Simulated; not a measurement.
# Na on Pt(100): change of the work function

Wanted: Δφ(θ) for Na/Pt(100), starting from the hollow site.

Main program and level: unnamed code; plane-wave DFT, RPBE, built-in PAW, in the first sound run; inputs show where later runs differ.

## (1) Set-up

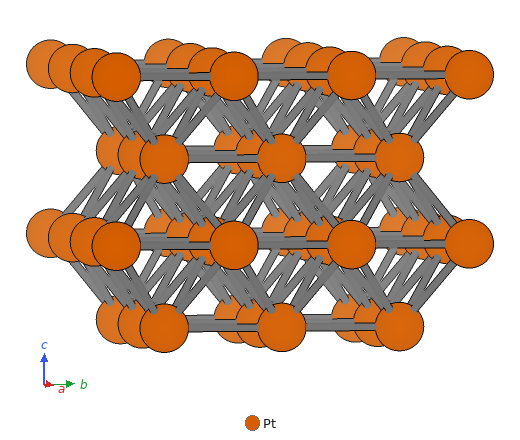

The starting structure, seen from the side, with the c axis up (platinum orange). 3×3×1 cells are drawn. Some periodic images of atoms are drawn too.

The cell holds 4 atoms: 4 Pt. Cell: a = 2.772 Å, b = 2.772 Å, c = 23.880 Å, α = 90.0°, β = 90.0°, γ = 90.0°. Vacuum lies along c.

## (2) The clean slab

The bare slab comes first, as the zero from which every change is counted. The two lowest layers are held at bulk places and the upper ones relax. The dipole correction removes the false field that a one-sided slab makes across the periodic vacuum, so each face gets a flat vacuum level of its own.

input.yaml

```yaml
crystal:
  lattice:
    - [2.7718585823, 0.0, 0.0]
    - [0.0, 2.7718585823, 0.0]
    - [0.0, 0.0, 23.88]
  atoms:
    - { symbol: Pt, position: [0.5, 0.5, 0.3768844221] }
    - { symbol: Pt, position: [0.0, 0.0, 0.458961474] }
    - { symbol: Pt, position: [0.5, 0.5, 0.541038526] }
    - { symbol: Pt, position: [0.0, 0.0, 0.6231155779] }
kpoints:
  mp_grid: { grid: [11, 11, 1] }
hamiltonian:
  xc: rpbe
scf:
  occupations: { method: fermi_dirac, width: 0.1 }
  convergence: { dr2_threshold: 1.0e-08 }
efield:
  axis: 3
  dipole_correction: true
  ramp_position: 0.97
  ramp_width: 0.06
relax:
  f_tol: 0.02
  max_steps: 60
  constraints: [{ sites: [0, 1] }]
output:
  write_potential: true
  write_density: true
  volumetric_format: npy
```

The run is started by

```sh
> dft run input.yaml --threads 4 --pin off --max-ram 12288MiB --backend cpu --events-out ev --progress --plain --runs-dir out
```

Numbers of over 12 decimals in the logs are rounded to 6 here.

Log:

```text
Engine: dft, x86_64-unknown-linux-gnu
Pseudopotentials: kind: paw
Pseudopotential: Pt, paw, valence charge 18, recommended cutoff 420 eV (normal), Pt.paw
Functional definition: RPBE
  parameter kappa = 0.804
  parameter beta = 0.066725
  exchange = rpbe_x(kappa = kappa, mu = beta*pi^2/3)
  correlation = pbe_c(beta = beta)
Crystal: 4 atoms, lattice volume = 183.475 Å³
Basis set: ecut = 420 eV, 3659 PW (Γ), exchange–correlation on 40×40×320 points (8 copies of the dense FFT grid, shifted against one another)
Bands: 44, of which v1, the nominal top of the filled ones, is band 36 counted from 1 (35 counted from 0)
Symmetry: 8 space group operations
k-points: 21 of 121
Non-local potential: Pt, projectors of the file, l = 0: 3, l = 1: 2, l = 2: 2, l = 3: 1
PAW form: soft (Blöchl's): semilocal exchange-correlation on the pseudo side does not see the compensation charge
PAW frozen core: Pt, regenerated for the run's functional, and the local potential with it (the file was generated under x = pbe(κ = 0.804, μ = 0.219515), c = pbe(β = 0.066725))
PAW one-centre angular grid: Pt, 590 points (default); XC on 64 Gauss nodes
Initial density: superposition of atomic densities (neutral atoms: chi_scale 0, normalization atom), corrected by the library's trained network
Initial wavefunctions: pseudopotential atomic-orbital guess
Functional: x = rpbe, c = pbe(β = 0.066725)
SCF iter   1: F=—  HF=-50145.731538 eV  |F-HF|=—  |Δ(HF+E_count)|=         —  Δρ=7.58e-3  dr2=4.80e-1  ethr=1.77e-3  p=0.000 e·Å  D=1.88e-13 V/Å  ΔV_dip=-0.00 eV  dr2_dipole=1.94e-7  V_vac-E_F(+/−)=5.15/5.15 eV  ⟨swp⟩=8.0  Hψ=4172  notcnv=0  defer=5
efield: sawtooth ramp at fractional position 0.9700 (set: `efield.ramp_position`, or a place that a band, a saddle search or an elastic batch's reference lends), width 0.0600; the density the first Hamiltonian is built on has a dipole p = 0.000 e·Å; the dipole correction subtracts the counter field D = 1.88e-13 V/Å, which shifts the + side's vacuum level by -0.00 eV against the − side's; the planar-averaged density in the ramp window peaks in size at 3.8e-6 e/Å³
preconditioner: auto → LDOS  [metal: Δε(μ)=0.006 eV  Ē_g=7.445 eV  σ=0.100 eV  W_gap=0.01  n_scr=36 (ndim 8)  ℏωp=17.3 eV  f_vac=0.607  D(μ)=6.83/eV (n_scr^D=54)  β→1.0]
SCF iter   2: F=—  HF=-50145.723868 eV  |F-HF|=—  |Δ(HF+E_count)|=   7.67e-3  Δρ=5.09e-3  dr2=8.64e-2  ethr=6.67e-4  p=0.000 e·Å  D=4.80e-6 V/Å  ΔV_dip=-0.00 eV  dr2_dipole=1.61e-7  V_vac-E_F(+/−)=5.50/5.50 eV  ⟨swp⟩=3.0  Hψ=1409  notcnv=0  defer=18
SCF iter   3: F=—  HF=-50145.715199 eV  |F-HF|=—  |Δ(HF+E_count)|=   8.67e-3  Δρ=1.93e-3  dr2=6.16e-2  ethr=1.20e-4  p=-0.000 e·Å  D=-9.04e-7 V/Å  ΔV_dip=0.00 eV  dr2_dipole=2.83e-8  V_vac-E_F(+/−)=5.40/5.40 eV  ⟨swp⟩=2.0  Hψ=1461  notcnv=0  defer=18
SCF iter   4: F=—  HF=-50145.711392 eV  |F-HF|=—  |Δ(HF+E_count)|=   3.81e-3  Δρ=7.77e-4  dr2=1.30e-3  ethr=8.56e-5  p=-0.000 e·Å  D=-1.47e-7 V/Å  ΔV_dip=0.00 eV  dr2_dipole=2.43e-9  V_vac-E_F(+/−)=5.49/5.49 eV  ⟨swp⟩=2.1  Hψ=1213  notcnv=0  defer=18
SCF iter   5: F=—  HF=-50145.711349 eV  |F-HF|=—  |Δ(HF+E_count)|=   4.31e-5  Δρ=2.87e-4  dr2=2.05e-4  ethr=1.81e-6  p=-0.000 e·Å  D=-3.22e-7 V/Å  ΔV_dip=0.00 eV  dr2_dipole=5.97e-10  V_vac-E_F(+/−)=5.47/5.47 eV  ⟨swp⟩=3.1  Hψ=1657  notcnv=0  defer=18
SCF iter   6: F=—  HF=-50145.711363 eV  |F-HF|=—  |Δ(HF+E_count)|=   1.45e-5  Δρ=6.19e-5  dr2=1.75e-5  ethr=2.85e-7  p=-0.000 e·Å  D=-9.62e-8 V/Å  ΔV_dip=0.00 eV  dr2_dipole=1.54e-11  V_vac-E_F(+/−)=5.47/5.47 eV  ⟨swp⟩=2.1  Hψ=1357  notcnv=0  defer=18
SCF iter   7: F=—  HF=-50145.711407 eV  |F-HF|=—  |Δ(HF+E_count)|=   4.42e-5  Δρ=1.97e-5  dr2=4.18e-7  ethr=2.44e-8  p=-0.000 e·Å  D=-1.28e-8 V/Å  ΔV_dip=0.00 eV  dr2_dipole=1.57e-12  V_vac-E_F(+/−)=5.47/5.47 eV  ⟨swp⟩=2.0  Hψ=1324  notcnv=0  defer=18
SCF iter   8: F=—  HF=-50145.711404 eV  |F-HF|=—  |Δ(HF+E_count)|=   3.73e-6  Δρ=5.77e-6  dr2=3.10e-8  ethr=5.81e-10  p=-0.000 e·Å  D=-2.52e-8 V/Å  ΔV_dip=0.00 eV  dr2_dipole=5.26e-13  V_vac-E_F(+/−)=5.47/5.47 eV  ⟨swp⟩=2.7  Hψ=1774  notcnv=0  defer=18
SCF iter   9: F=-50145.711404 eV  HF=-50145.711404 eV  |F-HF|=2.78e-8  |Δ(HF+E_count)|=   1.44e-7  Δρ=1.16e-6  dr2=2.30e-9  ethr=1.39e-11  p=-0.000 e·Å  D=-9.72e-9 V/Å  ΔV_dip=0.00 eV  dr2_dipole=2.52e-13  V_vac-E_F(+/−)=5.47/5.47 eV  ⟨swp⟩=10.8  Hψ=6739  notcnv=0
SCF 1 converged in 9 iterations: F = -50145.711404 eV  dr2 = 2.30e-9
  greatest PAW one-centre occupation: 1.000 electrons in one spin orbital (limit 2), on the Pt atom at site 2 (counted from 0), in its partial waves of l = 0
relax step   1: F+E_penalty+E_count = -50145.71140373 eV  Δ(F+E_penalty+E_count) = +0.000e0 eV  max|allowed force component| = 2.794e-1 eV/Å  Δτ_max = 0.0000 Å  (9 SCF iters, accepted)
Initial density: handed on by an earlier stage of this run
Initial wavefunctions: those handed on with the density
iter 1 solved again at ethr=6.00e-4 eV; its pass at ethr=3.10e-3 eV (dr2=4.32e-1 eV) is discarded
SCF iter   1: F=—  HF=-50145.742472 eV  |F-HF|=—  |Δ(HF+E_count)|=         —  Δρ=1.06e-2  dr2=4.54e-1  ethr=6.00e-4  p=-0.000 e·Å  D=-9.11e-8 V/Å  ΔV_dip=0.00 eV  dr2_dipole=1.11e-1  V_vac-E_F(+/−)=5.53/5.53 eV  ⟨swp⟩=1.5  Hψ=3842  notcnv=0  defer=11
efield: sawtooth ramp at fractional position 0.9700 (set: `efield.ramp_position`, or a place that a band, a saddle search or an elastic batch's reference lends), width 0.0600; the density the first Hamiltonian is built on has a dipole p = -0.000 e·Å; the dipole correction subtracts the counter field D = -9.11e-8 V/Å, which shifts the + side's vacuum level by +0.00 eV against the − side's; the planar-averaged density in the ramp window peaks in size at 1.8e-6 e/Å³
preconditioner: auto → LDOS  [metal: Δε(μ)=0.013 eV  Ē_g=7.333 eV  σ=0.100 eV  W_gap=0.03  n_scr=36 (ndim 8)  ℏωp=17.3 eV  f_vac=0.600  D(μ)=7.33/eV (n_scr^D=64)  β→1.0]
SCF iter   2: F=—  HF=-50145.741281 eV  |F-HF|=—  |Δ(HF+E_count)|=   1.19e-3  Δρ=4.68e-3  dr2=1.11e-1  ethr=6.00e-4  p=0.007 e·Å  D=6.65e-3 V/Å  ΔV_dip=-0.16 eV  dr2_dipole=2.28e-2  V_vac-E_F(+/−)=5.35/5.51 eV  ⟨swp⟩=2.1  Hψ=1531  notcnv=0  defer=11
SCF iter   3: F=—  HF=-50145.724717 eV  |F-HF|=—  |Δ(HF+E_count)|=   1.66e-2  Δρ=2.18e-3  dr2=2.45e-2  ethr=1.54e-4  p=-0.003 e·Å  D=-3.30e-3 V/Å  ΔV_dip=0.08 eV  dr2_dipole=1.28e-4  V_vac-E_F(+/−)=5.59/5.51 eV  ⟨swp⟩=2.3  Hψ=1567  notcnv=0  defer=11
[...]
SCF iter   4: F=—  HF=-50145.733574 eV  |F-HF|=—  |Δ(HF+E_count)|=   2.97e-3  Δρ=1.83e-4  dr2=8.87e-5  ethr=2.25e-5  p=-0.000 e·Å  D=-3.09e-5 V/Å  ΔV_dip=0.00 eV  dr2_dipole=2.14e-7  V_vac-E_F(+/−)=5.49/5.49 eV  ⟨swp⟩=2.0  Hψ=1405  notcnv=0  defer=18
SCF iter   5: F=—  HF=-50145.733600 eV  |F-HF|=—  |Δ(HF+E_count)|=   2.66e-5  Δρ=8.13e-5  dr2=4.90e-5  ethr=1.23e-7  p=-0.000 e·Å  D=-1.42e-4 V/Å  ΔV_dip=0.00 eV  dr2_dipole=3.67e-7  V_vac-E_F(+/−)=5.49/5.49 eV  ⟨swp⟩=3.0  Hψ=1827  notcnv=0  defer=18
SCF iter   6: F=—  HF=-50145.733575 eV  |F-HF|=—  |Δ(HF+E_count)|=   2.49e-5  Δρ=4.17e-5  dr2=2.27e-5  ethr=6.80e-8  p=-0.000 e·Å  D=-2.50e-4 V/Å  ΔV_dip=0.01 eV  dr2_dipole=1.53e-7  V_vac-E_F(+/−)=5.49/5.49 eV  ⟨swp⟩=1.1  Hψ=942  notcnv=0  defer=18
SCF iter   7: F=—  HF=-50145.733579 eV  |F-HF|=—  |Δ(HF+E_count)|=   3.99e-6  Δρ=2.08e-5  dr2=4.61e-6  ethr=3.16e-8  p=-0.000 e·Å  D=-3.18e-4 V/Å  ΔV_dip=0.01 eV  dr2_dipole=4.09e-8  V_vac-E_F(+/−)=5.49/5.49 eV  ⟨swp⟩=1.0  Hψ=908  notcnv=0  defer=18
SCF iter   8: F=—  HF=-50145.733584 eV  |F-HF|=—  |Δ(HF+E_count)|=   4.74e-6  Δρ=7.13e-6  dr2=2.62e-7  ethr=6.41e-9  p=-0.000 e·Å  D=-3.49e-4 V/Å  ΔV_dip=0.01 eV  dr2_dipole=2.60e-11  V_vac-E_F(+/−)=5.50/5.49 eV  ⟨swp⟩=1.2  Hψ=976  notcnv=0  defer=18
SCF iter   9: F=—  HF=-50145.733584 eV  |F-HF|=—  |Δ(HF+E_count)|=   1.82e-7  Δρ=2.60e-6  dr2=3.05e-8  ethr=3.64e-10  p=-0.000 e·Å  D=-3.44e-4 V/Å  ΔV_dip=0.01 eV  dr2_dipole=3.06e-9  V_vac-E_F(+/−)=5.50/5.49 eV  ⟨swp⟩=1.9  Hψ=1151  notcnv=0  defer=18
SCF iter  10: F=-50145.733584 eV  HF=-50145.733584 eV  |F-HF|=1.91e-9  |Δ(HF+E_count)|=   3.38e-8  Δρ=7.24e-7  dr2=4.72e-9  ethr=1.39e-11  p=-0.000 e·Å  D=-3.41e-4 V/Å  ΔV_dip=0.01 eV  dr2_dipole=3.11e-10  V_vac-E_F(+/−)=5.50/5.49 eV  ⟨swp⟩=10.0  Hψ=6498  notcnv=0
SCF 3 converged in 10 iterations: F = -50145.733584 eV  dr2 = 4.72e-9
relax step   3: F+E_penalty+E_count = -50145.73358436 eV  Δ(F+E_penalty+E_count) = -1.249e-2 eV  max|allowed force component| = 3.023e-2 eV/Å  Δτ_max = 0.0954 Å  (10 SCF iters, accepted)
SCF iter   1: F=—  HF=-50145.733800 eV  |F-HF|=—  |Δ(HF+E_count)|=         —  Δρ=5.07e-4  dr2=7.39e-4  ethr=3.05e-5  p=-0.000 e·Å  D=-3.41e-4 V/Å  ΔV_dip=0.01 eV  dr2_dipole=1.46e-4  V_vac-E_F(+/−)=5.50/5.49 eV  ⟨swp⟩=2.1  Hψ=1799  notcnv=0  defer=18
efield: sawtooth ramp at fractional position 0.9700 (set: `efield.ramp_position`, or a place that a band, a saddle search or an elastic batch's reference lends), width 0.0600; the density the first Hamiltonian is built on has a dipole p = -0.000 e·Å; the dipole correction subtracts the counter field D = -3.41e-4 V/Å, which shifts the + side's vacuum level by +0.01 eV against the − side's; the planar-averaged density in the ramp window peaks in size at 5.3e-7 e/Å³
preconditioner: auto → LDOS  [metal: Δε(μ)=0.003 eV  Ē_g=7.385 eV  σ=0.100 eV  W_gap=0.01  n_scr=36 (ndim 8)  ℏωp=17.3 eV  f_vac=0.603  D(μ)=7.17/eV (n_scr^D=64)  β→1.0]
SCF iter   2: F=—  HF=-50145.733756 eV  |F-HF|=—  |Δ(HF+E_count)|=   4.39e-5  Δρ=2.04e-4  dr2=2.11e-4  ethr=1.03e-6  p=-0.000 e·Å  D=-3.01e-5 V/Å  ΔV_dip=0.00 eV  dr2_dipole=5.41e-5  V_vac-E_F(+/−)=5.49/5.49 eV  ⟨swp⟩=2.1  Hψ=1572  notcnv=0  defer=18
SCF iter   3: F=—  HF=-50145.733730 eV  |F-HF|=—  |Δ(HF+E_count)|=   2.61e-5  Δρ=8.00e-5  dr2=3.60e-5  ethr=2.93e-7  p=-0.000 e·Å  D=-4.48e-4 V/Å  ΔV_dip=0.01 eV  dr2_dipole=6.21e-8  V_vac-E_F(+/−)=5.50/5.49 eV  ⟨swp⟩=2.0  Hψ=1412  notcnv=0  defer=18
SCF iter   4: F=—  HF=-50145.733746 eV  |F-HF|=—  |Δ(HF+E_count)|=   1.54e-5  Δρ=2.71e-5  dr2=2.47e-6  ethr=5.01e-8  p=-0.000 e·Å  D=-3.71e-4 V/Å  ΔV_dip=0.01 eV  dr2_dipole=1.54e-8  V_vac-E_F(+/−)=5.50/5.49 eV  ⟨swp⟩=2.0  Hψ=1292  notcnv=0  defer=18
SCF iter   5: F=—  HF=-50145.733740 eV  |F-HF|=—  |Δ(HF+E_count)|=   5.95e-6  Δρ=1.05e-5  dr2=9.52e-7  ethr=3.43e-9  p=-0.000 e·Å  D=-3.54e-4 V/Å  ΔV_dip=0.01 eV  dr2_dipole=1.99e-11  V_vac-E_F(+/−)=5.50/5.49 eV  ⟨swp⟩=2.0  Hψ=1348  notcnv=0  defer=18
SCF iter   6: F=—  HF=-50145.733740 eV  |F-HF|=—  |Δ(HF+E_count)|=   9.63e-8  Δρ=5.51e-6  dr2=2.81e-7  ethr=1.32e-9  p=-0.000 e·Å  D=-3.51e-4 V/Å  ΔV_dip=0.01 eV  dr2_dipole=3.27e-9  V_vac-E_F(+/−)=5.50/5.49 eV  ⟨swp⟩=1.0  Hψ=910  notcnv=0  defer=18
SCF iter   7: F=—  HF=-50145.733740 eV  |F-HF|=—  |Δ(HF+E_count)|=   6.82e-8  Δρ=2.23e-6  dr2=1.56e-8  ethr=3.90e-10  p=-0.000 e·Å  D=-3.51e-4 V/Å  ΔV_dip=0.01 eV  dr2_dipole=7.49e-10  V_vac-E_F(+/−)=5.50/5.49 eV  ⟨swp⟩=1.5  Hψ=1059  notcnv=0  defer=18
SCF iter   8: F=-50145.733740 eV  HF=-50145.733740 eV  |F-HF|=8.40e-9  |Δ(HF+E_count)|=   1.57e-8  Δρ=6.45e-7  dr2=1.61e-9  ethr=1.39e-11  p=-0.000 e·Å  D=-3.50e-4 V/Å  ΔV_dip=0.01 eV  dr2_dipole=1.05e-10  V_vac-E_F(+/−)=5.50/5.49 eV  ⟨swp⟩=10.0  Hψ=6301  notcnv=0
SCF 4 converged in 8 iterations: F = -50145.733740 eV  dr2 = 1.61e-9
relax step   4: F+E_penalty+E_count = -50145.73373998 eV  Δ(F+E_penalty+E_count) = -1.556e-4 eV  max|allowed force component| = 4.095e-3 eV/Å  Δτ_max = 0.0078 Å  (8 SCF iters, accepted)
NSCF: frozen V_eff on 21 k-points
the band table was solved once a step of the walk had ended and its energy, with any forces and stress, was formed, with the checks that follow a solve (4942 applications of the Hamiltonian). They found nothing against the state; the energy, forces and stress were not computed again (output.eigenvalues in the input reference)
SCF converged after 8 iterations
Free energy (F): -50145.733740 eV
Harris-Foulkes:  -50145.733740 eV  (|F-HF|=8.40e-9)
Internal energy: -50145.504153 eV  (E = F + TS)
E sigma→0 (E₀):  -50145.618946 eV
Entropy (-TS):   -0.229587 eV (-57.397 meV/atom)
Fermi energy:    3.983002 eV
Dipole field:    D = -0.000364 V/Å  (p = -0.000369 e·Å, saw-weighted, corrected)
Work function:   Φ+ = 5.4971 eV   Φ− = 5.4884 eV
Levels:          The Fermi level and band energies are counted from a zero that moves with the ramp; work functions are not
--- Per-component energies (eV) ---
  E_band       = -1876.638635
  E_kinetic    = 2546.634861
  E_local      = -115586.523779  (includes V_loc(G=0)·N_el)
  E_nonlocal   = 798.448360
  E_hartree    = 56361.165542
  E_xc         = -1044.883857
  E_vxc        = -1206.233101  (∫ρ·V_xc dr)
  E_paw        = -37870.851873  (= ΣΔE_a)
  E_vpaw       = -1151.299617  (= ΣTr[D̂ρ^β])
  E_aug_tail   = 0.000838  (compensation charges beyond the density's cutoff)
  E_efield     = 0.000000  (sawtooth field / dipole correction)
  E_vefield    = 0.001168  (∫n·V_field dr)
  E_ewald      = 44650.655040
  E_core_change = -0.149285  (= ΣΔE_core)
  E_smearing   = -0.229587  (= −TS)
  E_closure    = 0.000000  (closes the sum)
  Σ components = -50145.733740   (vs F -50145.733740, Δ=0.00e0)
--- Forces (eV/Å), atoms counted from 1 ---
  atom   1  Pt    -0.00000000     0.00000000    -0.24615394
  atom   2  Pt     0.00000000     0.00000000     0.24608652
  atom   3  Pt     0.00000000     0.00000000    -0.00403339
  atom   4  Pt    -0.00000000     0.00000000     0.00409483
  max |Σ_I F_I| component: 5.97e-6 eV/Å
--- Band table (eV; the first three rows and the last of 21) ---
  k-point 0: bands = [... 32 lower, 3.2984, 3.3644, 3.3644, 3.9702, 4.1348, 4.2401, 4.2401, 4.2707, ... 4 higher]
  k-point 1: bands = [... 32 lower, 2.8841, 2.8884, 3.6342, 3.6753, 3.7726, 4.0068, 4.3045, 4.9224, ... 4 higher]
  k-point 2: bands = [... 32 lower, 2.6123, 2.6419, 3.4803, 3.5259, 3.6466, 3.9828, 4.2738, 5.9147, ... 4 higher]
  k-point 20: bands = [... 32 lower, 4.2661, 4.4161, 4.8231, 4.9211, 6.7690, 7.9177, 9.1521, 10.4315, ... 4 higher]
--- Relaxed structure (4 steps of the walk, 4 accepted, 0 SCFs on fresh bases) ---
  F+E_penalty+E_count = -50145.73373998 eV   max|allowed force component| = 4.095e-3 eV/Å
  atoms:
    - { symbol: Pt, position: [0.5, 0.5, 0.3768844221] }
    - { symbol: Pt, position: [0.0, 0.0, 0.458961474] }
    - { symbol: Pt, position: [0.5, 0.5, 0.543997] }
    - { symbol: Pt, position: [0, 0.0, 0.627615] }
```

Wall time 15 s (4 threads of Intel Xeon Platinum 8559C (Emerald Rapids), shared host); peak memory 0.59 GiB; 55 s of CPU time.

Relaxation path:

```tsv
step	energy less that of the first step (eV)	largest force component (eV/Å)
1	0.0000	0.2794
2	-0.0097	0.2053
3	-0.0222	0.0302
4	-0.0223	0.0041
```

The run keeps the 8 symmetry operations that it works with, so distortions that break them were not tested.

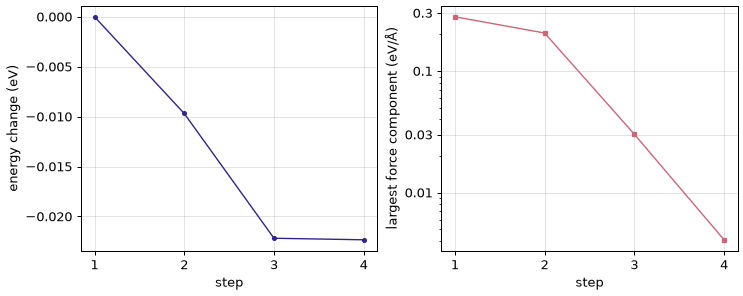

Energy and largest force along the relaxation.

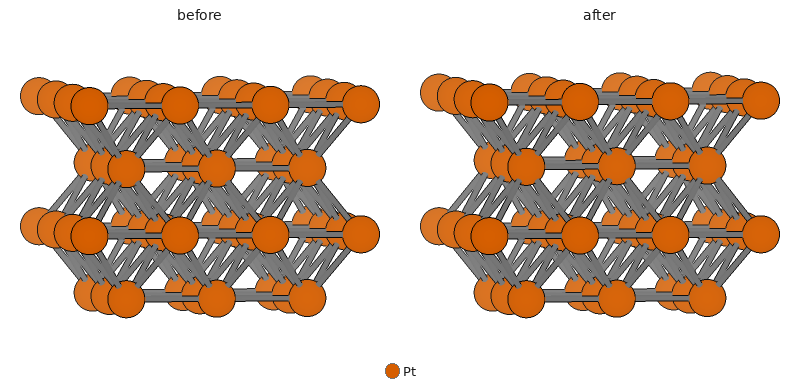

Before and after, at one scale.

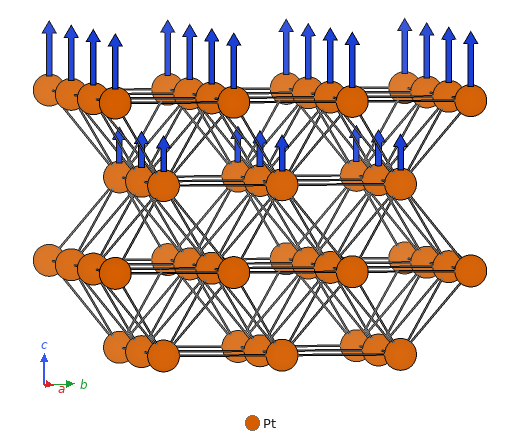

Displacements in the relaxation, exaggerated; the longest in the cell stands for 0.11 Å. 3×3×1 cells are drawn. Some periodic images of atoms are drawn too.

The atoms that moved most (Å):

```tsv
atom	dx	dy	dz	length
Pt4	0.000	0.000	0.107	0.107
Pt3	0.000	0.000	0.071	0.071
```

Final coordinates:

```xyz
4
Lattice="2.7719 0.0000 0.0000 0.0000 2.7719 0.0000 0.0000 0.0000 23.8800" Properties=species:S:1:pos:R:3
Pt    1.3859    1.3859    9.0000
Pt    0.0000    0.0000   10.9600
Pt    1.3859    1.3859   12.9907
Pt    0.0000    0.0000   14.9874
```

Numbers from this step:

```
energy at zero smearing   : -50145.6189 eV
work function, upper face : 5.497 eV
dipole along the normal   : -3.69e-4 e·Å
```

Running mean over 1.96 Å of the planar mean; the ramp of the sawtooth is left out. The electron's electrostatic potential energy less the Fermi level by z:

```tsv
z (Å)	electron's electrostatic potential energy less the Fermi level (eV)
3	5.49
4	5.49
5	5.49
6	5.44
7	4.79
8	-3.15
9	-11.3
10	-12.0
11	-12.1
12	-11.4
13	-12.0
14	-11.5
15	-11.2
16	-2.96
17	4.83
18	5.45
19	5.49
20	5.50
```

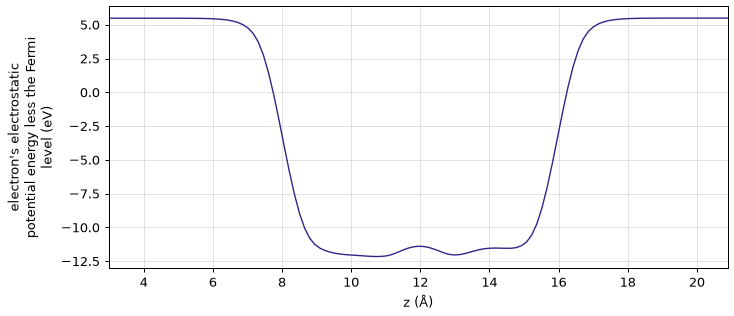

Electron's electrostatic potential energy less the Fermi level against z.

The relaxation took 4 steps and lowered the energy by 0.022 eV; the largest force on the free atoms ends at 0.0041 eV/Å.

The work function of the upper face is 5.50 eV.

(Part 1 of 5 ends here.)

[Logs are printed without paths, hosts, clocks, repeated set-up lines and the standing remarks that a program may print on its own settings, such as how far it seeks lower states.]

[Hosts, paths, dates, database ids (printed as entryN), source tags and the programs' standing remarks are cut or masked in the printed files.]

[Maps of the electrostatic potential energy from the program leave out the sawtooth potential of an applied field or a dipole correction, so their vacuum need not be flat; planar profiles and work functions include it.]
